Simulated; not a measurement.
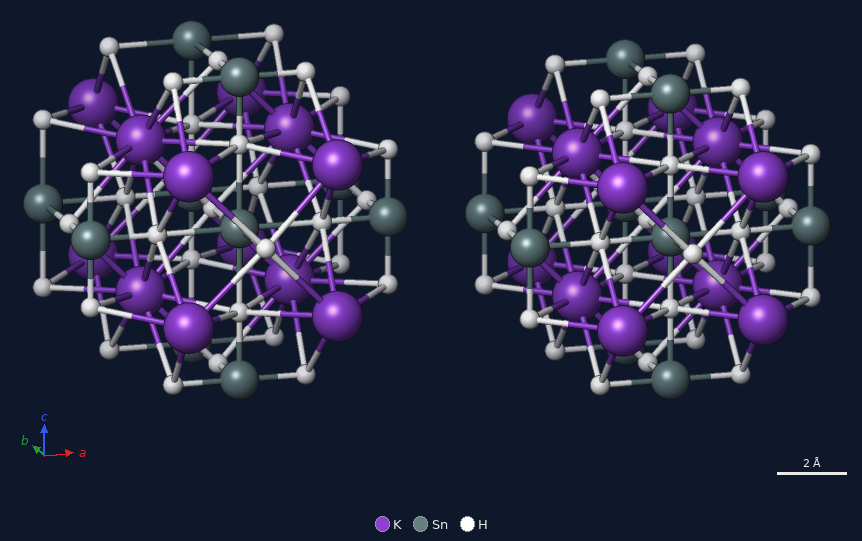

Two geometries of solid KSnH₃ (built on the CsInF3-225 type type), drawn at one scale. One is the start of a relaxation, the other its converged end. The picture is a ball-and-stick view of the atoms within 5.8 Å of the atom that moves most (axes of the conventional cell (4 times the calculation's cell)), seen slightly off an axis. Lengths and directions refer to the drawn axes.

Computed with DFT, PBEsol, plane waves, PAW. Set-up: plane-wave cutoff 420 eV; k-point mesh 4 × 4 × 4; occupations fermi dirac; smearing width 0.03 eV; no spin polarisation; cell and atoms relaxed; force threshold 0.01 eV/Å; at most 120 steps.

Which geometry has the lower energy?

Answer. The right one is the relaxed one. The largest moves relative to the cell, 0.23 Å, are those of H atoms. K and Sn stay in place. The drawn cell changes as follows: a = b = c 9.084 → 8.584 Å (−5.5 %); the volume changes by −15.6 %. Some distances before and after: H–Sn 2.517 → 2.146 Å, H–K 3.221 → 3.035 Å, H–Sn 2.025 → 2.146 Å. The space group (tolerance 0.01 Å) goes from Fm-3m (No. 225) to Pm-3m (No. 221). After 4 accepted moves (5 points after the start) the energy has fallen by 54.9 meV per atom. Largest force component: 0.16 eV/Å at the start, 0.00021 eV/Å at the end. Pressure: −3.32 GPa at the start and −0.04 GPa at the end. The SCF was repeated once at an unchanged geometry on a basis and grid sized afresh for the cell, which shifted the energy by 0.8 meV per atom at most. Cost: 5.6 s on 4 threads of Intel(R) Xeon(R) Platinum 8488C (Sapphire Rapids), on a shared host, peak memory 0.61 GiB.
